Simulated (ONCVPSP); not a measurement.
```yaml
element: Cf
generator: ONCVPSP 4.0.1
type: optimised norm-conserving Vanderbilt (ONCV)
functional: PBEsol
relativity: scalar-relativistic
frozen_core: [Rn]
valence_charge: 12
reference_configuration: 5f10 7s2
partial_waves: 7s: rc 3.55 bohr, ncon 3, nbas 7, qcut 1.4 1/bohr, 2 projectors, debl 2.1 Ha; p scattering state at 0.17 Ha: rc 3.70 bohr, ncon 3, nbas 6, qcut 2.4 1/bohr, 2 projectors, debl 0.7 Ha; d scattering state at 0.11 Ha: rc 3.80 bohr, ncon 3, nbas 7, qcut 2.4 1/bohr, 1 projector; 5f: rc 1.40 bohr, ncon 4, nbas 8, qcut 12.5 1/bohr, 2 projectors, debl 2.3 Ha
local_potential: polynomial inside 1.20 bohr (lpopt 5, dvloc0 3 Ha)
core_correction: Teter function, fcfact 2.75, rcfact 1.3
```

In the p channel the program set the typed energies aside and used 0.050, 0.750 Ha. In the d channel the program set the typed energies aside and used -0.029 Ha.

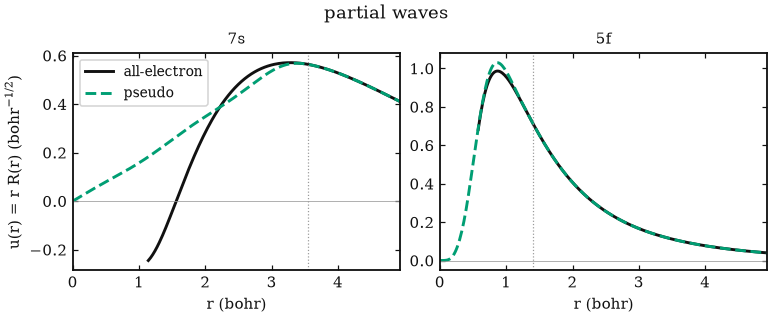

All-electron valence functions (solid) with their pseudo partners (dashed). Dotted lines mark the matching radii. The all-electron curves start outside the innermost oscillations, which aren't drawn.

Pseudo-waves: 7s has no node; 5f has no node.

* Cutoffs needed: 60 Ha and 67 Ha (the cutoffs at which the residual kinetic energy of the hardest occupied pseudo-wave falls to 1 and 0.1 mHa per electron)
* Ghost test: GHOST(-) flagged for s at -172.7 eV, p at -129.2 eV, p at -0.64 eV; GHOST(+) flagged for s at 27.8 eV, p at 28.0 eV
* Configuration tests: 1 of 4 tests not solved
* rms error of d²Exc/dni dnj: 9.77 mHa without and 9.20 mHa with the model core

Cost: the ONCVPSP run behind this took 6.1 s on one thread (processor not recorded).
